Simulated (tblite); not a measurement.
## Run report: C₇H₁₄SSi, geometry relaxation

System: C₇H₁₄SSi.
Method: GFN2-xTB geometry optimisation, gas phase (tblite 0.8.0).

It belongs to a series of runs on one base structure; here: constitutional isomer.

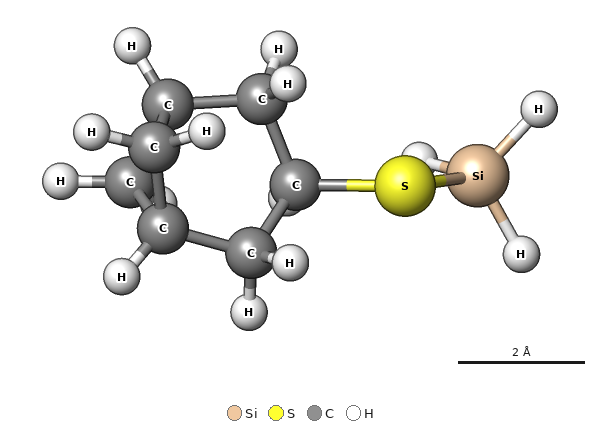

Fig. 1: The structure as given in the input (ball-and-stick view, seen at a tilt). Bond lengths as drawn: C–C 1.50 to 1.53 Å, C–H 1.09 to 1.12 Å, C–S 1.80 Å, H–Si 1.45 to 1.47 Å and S–Si 2.14 Å.

The input
```
{"job": {"kind": "relax", "xc": "GFN2-xTB", "basis": "xTB"}, "charge": 0, "multiplicity": 1}
Si     3.838900     0.117300     0.179200
S      2.052700    -1.020500     0.501600
C      0.656800    -0.068300    -0.132400
C     -0.248900    -1.025200    -0.909400
C     -1.690800    -0.628600    -0.800000
C     -2.214200    -0.533000     0.600100
C     -1.498500     0.818700     0.666700
C     -1.699200     0.897700    -0.826000
C     -0.072600     0.508700     1.059400
H      4.643800    -0.572100    -0.812700
H      3.436500     1.433500    -0.327900
H      4.578100     0.169300     1.431800
H      0.987000     0.734800    -0.808800
H      0.024000    -1.021100    -1.986500
H     -0.048000    -2.034400    -0.496800
H     -2.405700    -1.124200    -1.459600
H     -1.753600    -1.232900     1.335100
H     -3.296100    -0.395900     0.717600
H     -2.015900     1.585500     1.271900
H     -2.699400     1.285000    -1.108500
H     -0.876600     1.323700    -1.405500
H     -0.129300    -0.311900     1.812300
H      0.426300     1.393900     1.508500
```

The first line tells a small driver script what to run in tblite; the rest is the geometry in Å.

Hardware: 1 CPU thread, shared host.

Launch command:
```bash
OMP_NUM_THREADS=1 python <driver script> task.json out
```

Output
```
step      E/eV     max force
  0    -737.73635    2.107
  1    -737.90861    0.761
  2    -737.97181    0.625
  3    -738.04871    0.592
  4    -738.08685    0.537
  5    -738.11949    0.340
  6    -738.14185    0.306
  7    -738.15771    0.310
  8    -738.16978    0.310
  9    -738.18206    0.278
 10    -738.19381    0.251
 11    -738.20649    0.345
 12    -738.21942    0.313
 13    -738.22986    0.290
 14    -738.23686    0.214
 15    -738.24156    0.130
 16    -738.24548    0.161
 17    -738.24974    0.135
 18    -738.25371    0.151
 19    -738.25667    0.106
 20    -738.25894    0.122
 21    -738.26099    0.116
 22    -738.26280    0.088
 23    -738.26425    0.085
 24    -738.26546    0.087
 25    -738.26669    0.112
 26    -738.26798    0.099
 27    -738.26900    0.069
 28    -738.26957    0.041
 29    -738.26987    0.031
 30    -738.27007    0.033
 31    -738.27026    0.030
 32    -738.27046    0.041
 33    -738.27065    0.046
 34    -738.27082    0.035
 35    -738.27094    0.019
 36    -738.27102    0.020
 37    -738.27110    0.023
 38    -738.27119    0.028
 39    -738.27128    0.023
 40    -738.27136    0.020
 41    -738.27144    0.021
 42    -738.27153    0.026
 43    -738.27162    0.030
 44    -738.27170    0.024
 45    -738.27177    0.018
 46    -738.27184    0.021
 47    -738.27192    0.019
 48    -738.27200    0.021
 49    -738.27210    0.025
 50    -738.27220    0.025
 51    -738.27231    0.027
 52    -738.27242    0.024
 53    -738.27253    0.022
 54    -738.27263    0.024
 55    -738.27273    0.021
 56    -738.27283    0.024
 57    -738.27295    0.029
 58    -738.27307    0.029
 59    -738.27322    0.029
 60    -738.27337    0.026
 61    -738.27351    0.027
 62    -738.27365    0.028
 63    -738.27380    0.028
 64    -738.27400    0.038
 65    -738.27433    0.048
 66    -738.27480    0.054
 67    -738.27530    0.055
 68    -738.27576    0.048
 69    -738.27617    0.048
 70    -738.27659    0.052
 71    -738.27710    0.050
 72    -738.27771    0.059
 73    -738.27825    0.050
 74    -738.27872    0.048
 75    -738.27907    0.040
 76    -738.27935    0.025
 77    -738.27948    0.022
 78    -738.27971    0.028
 79    -738.27985    0.027
 80    -738.27998    0.021
 81    -738.28005    0.016
 82    -738.28011    0.016
 83    -738.28017    0.018
 84    -738.28024    0.020
 85    -738.28031    0.016
 86    -738.28036    0.014
 87    -738.28040    0.014
 88    -738.28046    0.017
 89    -738.28053    0.021
 90    -738.28063    0.023
 91    -738.28075    0.026
 92    -738.28091    0.028
 93    -738.28111    0.031
 94    -738.28135    0.034
 95    -738.28163    0.041
 96    -738.28191    0.045
 97    -738.28224    0.036
 98    -738.28254    0.037
 99    -738.28288    0.036
100    -738.28317    0.038
101    -738.28342    0.032
102    -738.28362    0.035
103    -738.28382    0.036
104    -738.28405    0.045
105    -738.28440    0.045
106    -738.28475    0.041
107    -738.28510    0.041
108    -738.28540    0.026
109    -738.28560    0.027
110    -738.28576    0.030
111    -738.28589    0.038
112    -738.28602    0.038
113    -738.28613    0.024
114    -738.28623    0.017
115    -738.28626    0.017
116    -738.28632    0.016
117    -738.28636    0.014
118    -738.28643    0.019
119    -738.28649    0.019
120    -738.28656    0.019
121    -738.28663    0.021
122    -738.28671    0.022
123    -738.28683    0.020
124    -738.28699    0.033
125    -738.28721    0.043
126    -738.28752    0.046
127    -738.28793    0.053
128    -738.28847    0.068
129    -738.28913    0.075
130    -738.28992    0.070
131    -738.29089    0.077
132    -738.29201    0.115
133    -738.28101    0.437
134    -738.29385    0.131
135    -738.29512    0.126
136    -738.29705    0.291
137    -738.29997    0.102
138    -738.30164    0.081
139    -738.30119    0.293
140    -738.30404    0.068
141    -738.30490    0.069
142    -738.30638    0.268
143    -738.30840    0.072
144    -738.30930    0.077
145    -738.31057    0.102
146    -738.31112    0.122
147    -738.31169    0.076
148    -738.31257    0.034
149    -738.31276    0.051
150    -738.31305    0.062
151    -738.31332    0.043
152    -738.31346    0.030
153    -738.31355    0.025
154    -738.31364    0.039
155    -738.31377    0.040
156    -738.31393    0.030
157    -738.31408    0.036
158    -738.31420    0.028
159    -738.31431    0.028
160    -738.31447    0.030
161    -738.31468    0.038
162    -738.31499    0.046
163    -738.31530    0.032
164    -738.31552    0.029
165    -738.31568    0.035
166    -738.31585    0.040
167    -738.31607    0.054
168    -738.31640    0.053
169    -738.31694    0.057
170    -738.31742    0.059
171    -738.31801    0.062
172    -738.31869    0.092
173    -738.31852    0.119
174    -738.31967    0.060
175    -738.31999    0.055
176    -738.32061    0.044
177    -738.32094    0.048
178    -738.32150    0.055
179    -738.32195    0.045
180    -738.32234    0.052
181    -738.32250    0.038
182    -738.32272    0.031
183    -738.32286    0.032
184    -738.32308    0.032
185    -738.32332    0.039
186    -738.32366    0.040
187    -738.32401    0.029
188    -738.32408    0.055
189    -738.32429    0.041
190    -738.32439    0.027
191    -738.32448    0.019
192    -738.32460    0.018
193    -738.32469    0.018
194    -738.32475    0.014
195    -738.32479    0.012
196    -738.32482    0.009
```

Trajectory as extended XYZ (Å, eV, eV/Å), 5 of the 197 frames kept, from step=0 to step=196
```
23
Properties=species:S:1:pos:R:3:forces:R:3 step=0 energy=-737.73635
Si    3.8389    0.1173    0.1792   -0.0300   0.2110  -0.0820
S     2.0527   -1.0205    0.5016    0.8870  -0.3650   0.1160
C     0.6568   -0.0683   -0.1324   -0.1230   0.5960  -0.4640
C    -0.2489   -1.0252   -0.9094    0.4830  -1.1320  -0.3530
C    -1.6908   -0.6286   -0.8000   -1.1460   0.0970  -0.9400
C    -2.2142   -0.5330    0.6001    0.5140  -0.2140   2.0320
C    -1.4985    0.8187    0.6667   -1.0910   0.5600   0.9490
C    -1.6992    0.8977   -0.8260   -0.2700   0.4860  -1.1510
C    -0.0726    0.5087    1.0594   -0.0700   0.2820   0.8950
H     4.6438   -0.5721   -0.8127    0.0230  -0.0770  -0.1420
H     3.4365    1.4335   -0.3279   -0.0060  -0.1590   0.1270
H     4.5781    0.1693    1.4318   -0.1140   0.0570   0.0420
H     0.9870    0.7348   -0.8088    0.3060  -0.2220   0.3080
H     0.0240   -1.0211   -1.9865    0.0380  -0.1300   0.5710
H    -0.0480   -2.0344   -0.4968   -0.3400   0.2670  -0.3410
H    -2.4057   -1.1242   -1.4596    0.5090  -0.2620  -0.4430
H    -1.7536   -1.2329    1.3351   -0.9860  -0.0070  -0.4430
H    -3.2961   -0.3959    0.7176    0.3330  -0.5140  -0.1850
H    -2.0159    1.5855    1.2719    0.5620  -0.1130  -0.0570
H    -2.6994    1.2850   -1.1085    0.7570   0.0580   0.1100
H    -0.8766    1.3237   -1.4055   -0.5710   0.3880  -0.1120
H    -0.1293   -0.3119    1.8123    0.3480   0.7590  -0.0910
H     0.4263    1.3939    1.5085   -0.0110  -0.5660  -0.3470
23
Properties=species:S:1:pos:R:3:forces:R:3 step=49 energy=-738.27210
Si    3.7951    0.1255    0.1700   -0.0030  -0.0040   0.0020
S     2.1028   -1.1349    0.5340    0.0140   0.0110  -0.0070
C     0.6659   -0.1634   -0.1039    0.0000   0.0060   0.0010
C    -0.2635   -1.1002   -0.8819    0.0030   0.0010  -0.0080
C    -1.6939   -0.5680   -0.8678   -0.0020   0.0080  -0.0040
C    -2.2012   -0.5716    0.5808   -0.0040   0.0050  -0.0030
C    -1.5081    0.7915    0.7195    0.0030  -0.0050   0.0100
C    -1.7003    0.9672   -0.7957    0.0050   0.0150   0.0190
C    -0.0355    0.5585    1.0507   -0.0030  -0.0030   0.0050
H     4.5996   -0.4978   -0.8738   -0.0010   0.0140   0.0080
H     3.2737    1.4133   -0.2744   -0.0020  -0.0110   0.0130
H     4.5136    0.2421    1.4294   -0.0020  -0.0010  -0.0100
H     1.0824    0.5748   -0.7899    0.0130  -0.0110  -0.0110
H     0.1069   -1.1972   -1.9042    0.0020  -0.0090  -0.0190
H    -0.2470   -2.0945   -0.4306    0.0040   0.0030   0.0110
H    -2.3051   -1.0497   -1.6310   -0.0110  -0.0150   0.0020
H    -1.8450   -1.3745    1.2232   -0.0120   0.0080   0.0060
H    -3.2847   -0.4985    0.6469   -0.0040   0.0010  -0.0020
H    -1.9545    1.5294    1.3870    0.0030   0.0010  -0.0030
H    -2.6788    1.3796   -1.0339    0.0010  -0.0040   0.0010
H    -0.9368    1.5100   -1.3476    0.0010  -0.0010  -0.0080
H     0.0330   -0.0460    1.9580    0.0020  -0.0050   0.0000
H     0.4767    1.5045    1.2451   -0.0060  -0.0040  -0.0030
23
Properties=species:S:1:pos:R:3:forces:R:3 step=98 energy=-738.28254
Si    3.7275    0.2161    0.2736   -0.0260   0.0010   0.0020
S     2.1410   -1.2206    0.3489   -0.0120   0.0220   0.0130
C     0.6741   -0.2426   -0.2026   -0.0030  -0.0220  -0.0290
C    -0.3217   -1.1853   -0.8832   -0.0130  -0.0020  -0.0120
C    -1.7270   -0.5865   -0.8438   -0.0060   0.0180  -0.0140
C    -2.1883   -0.5084    0.6185    0.0080  -0.0010  -0.0010
C    -1.4194    0.8190    0.6829   -0.0060  -0.0050   0.0010
C    -1.6625    0.9501   -0.8291   -0.0100   0.0120  -0.0140
C     0.0504    0.5160    0.9707    0.0130  -0.0030  -0.0110
H     4.5530   -0.0488   -0.8992   -0.0190  -0.0030   0.0000
H     3.0930    1.5251    0.1640    0.0270  -0.0040   0.0110
H     4.4639    0.0616    1.5162    0.0110   0.0110   0.0040
H     1.0538    0.4681   -0.9384    0.0050  -0.0060   0.0020
H     0.0004   -1.3648   -1.9116   -0.0060   0.0020   0.0240
H    -0.3261   -2.1477   -0.3656    0.0050   0.0150  -0.0180
H    -2.3865   -1.0683   -1.5660    0.0020  -0.0040   0.0000
H    -1.8555   -1.3049    1.2810   -0.0200   0.0050   0.0120
H    -3.2643   -0.3726    0.7124    0.0160  -0.0100  -0.0030
H    -1.8000    1.6053    1.3358   -0.0020  -0.0080   0.0110
H    -2.6319    1.3962   -1.0421   -0.0220  -0.0120   0.0070
H    -0.9067    1.4441   -1.4344    0.0260  -0.0200   0.0040
H     0.1173   -0.0886    1.8781    0.0130  -0.0040   0.0010
H     0.6108    1.4373    1.1440    0.0180   0.0170   0.0060
23
Properties=species:S:1:pos:R:3:forces:R:3 step=147 energy=-738.31169
Si    3.6963    0.2077    0.3019    0.0250  -0.0180   0.0700
S     2.1072   -1.1997    0.5450    0.0170   0.0200  -0.0120
C     0.6851   -0.2436   -0.1401    0.0010   0.0000  -0.0080
C    -0.2862   -1.2110   -0.8243    0.0020  -0.0050   0.0060
C    -1.6957   -0.6244   -0.8514    0.0050   0.0010   0.0040
C    -2.1954   -0.4907    0.5941   -0.0100   0.0050  -0.0070
C    -1.4437    0.8479    0.6218   -0.0110   0.0050  -0.0010
C    -1.6381    0.9107   -0.9015   -0.0200   0.0100  -0.0040
C     0.0218    0.5887    0.9614   -0.0080  -0.0120   0.0030
H     3.9072    0.4119   -1.1268    0.0080  -0.0120  -0.0270
H     3.3018    1.4717    0.9153   -0.0040   0.0080   0.0180
H     4.8184   -0.4140    0.9818   -0.0300   0.0110  -0.0430
H     1.1124    0.4236   -0.8907    0.0100   0.0010  -0.0120
H     0.0711   -1.4196   -1.8351   -0.0030  -0.0080   0.0170
H    -0.3018   -2.1548   -0.2755    0.0020  -0.0220  -0.0180
H    -2.3321   -1.1409   -1.5710    0.0170  -0.0050   0.0090
H    -1.8805   -1.2578    1.2991    0.0280   0.0230  -0.0010
H    -3.2740   -0.3614    0.6562   -0.0100   0.0040  -0.0190
H    -1.8588    1.6542    1.2270    0.0120   0.0100   0.0150
H    -2.6009    1.3410   -1.1660   -0.0340   0.0130  -0.0120
H    -0.8602    1.3783   -1.5003    0.0010  -0.0140   0.0070
H     0.0780    0.0512    1.9106    0.0040   0.0030   0.0100
H     0.5632    1.5311    1.0785   -0.0020  -0.0180   0.0040
23
Properties=species:S:1:pos:R:3:forces:R:3 step=196 energy=-738.32482
Si    3.6125    0.2589    0.5466    0.0030   0.0000  -0.0050
S     2.1358   -1.2676    0.3162   -0.0020  -0.0060   0.0010
C     0.6901   -0.3082   -0.3045   -0.0010   0.0030   0.0030
C    -0.3553   -1.2909   -0.8421   -0.0020   0.0010   0.0030
C    -1.7474   -0.6654   -0.8025   -0.0030  -0.0050   0.0030
C    -2.1326   -0.4097    0.6616    0.0020  -0.0030  -0.0010
C    -1.3473    0.9030    0.5318    0.0030  -0.0030   0.0030
C    -1.6589    0.8600   -0.9728   -0.0020  -0.0020   0.0000
C     0.1324    0.6161    0.7817    0.0020   0.0020  -0.0010
H     3.5674    1.0887   -0.6534   -0.0020   0.0000   0.0040
H     3.3171    1.0648    1.7269   -0.0040   0.0080   0.0030
H     4.8507   -0.4838    0.6818    0.0070  -0.0020  -0.0010
H     1.0762    0.2922   -1.1311    0.0020   0.0020   0.0040
H    -0.0841   -1.5777   -1.8598    0.0020  -0.0030   0.0010
H    -0.3509   -2.1975   -0.2331    0.0000  -0.0040  -0.0010
H    -2.4484   -1.2167   -1.4295   -0.0040   0.0020  -0.0020
H    -1.7789   -1.1281    1.3985    0.0000   0.0010   0.0000
H    -3.2008   -0.2465    0.7908    0.0050   0.0030  -0.0030
H    -1.6877    1.7655    1.1060    0.0000  -0.0010   0.0030
H    -2.6296    1.2977   -1.1964   -0.0020   0.0060  -0.0010
H    -0.9168    1.2562   -1.6612   -0.0030   0.0040  -0.0050
H     0.2417    0.1443    1.7615   -0.0010  -0.0010  -0.0070
H     0.7101    1.5444    0.7933   -0.0010  -0.0010  -0.0010
```

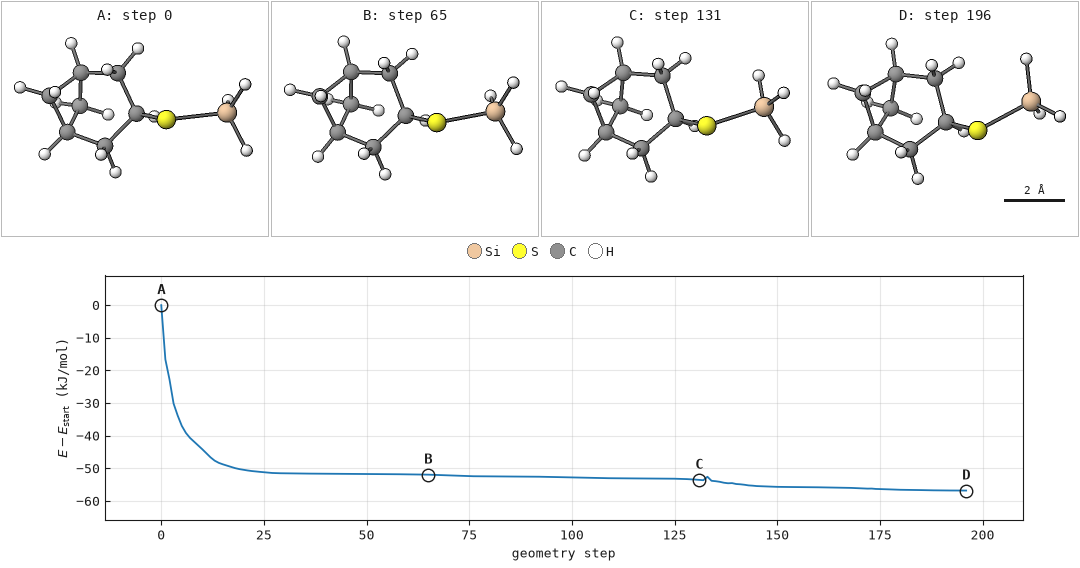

Fig. 2: Frames of the relaxation (ball-and-stick view, seen at a tilt) above the curves, on which the letters mark them (steps are counted from 0).

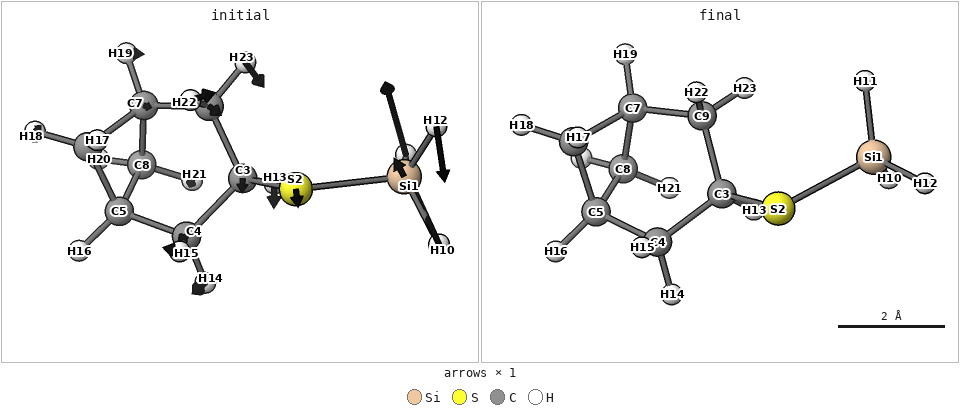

Fig. 3: Before (left) and after (right) the relaxation, at one scale (ball-and-stick view, seen at a tilt). The black arrows give the displacements, at true length. Over 196 geometry steps the energy falls by 56.8 kJ/mol. The largest force component goes from 2 to 0.008 eV/Å. The atom that moves furthest after the best rigid fit is H11 (2.10 Å). Largest moves by element: H 2.10 Å, Si 0.42 Å, S 0.37 Å, C 0.34 Å. Distances before and after: S2–C3 1.805 → 1.843 Å, C5–C6 1.498 → 1.535 Å, C7–C8 1.508 → 1.537 Å, C4–C5 1.499 → 1.527 Å. Among the angles that change: C7–C6–H17 109.4° → 117.1°, C6–C5–H16 111.4° → 118.1°, C4–C5–H16 117.7° → 111.4°. (Atoms are counted from 1 in the order of the input.)

Results in brief

```csv
quantity,value
outcome,converged
total energy,−738.3248 eV
wall time,3.6 s
peak memory,0.18 GiB
```

Hardware: one thread of Arm Neoverse N1. The machine was shared with other jobs.
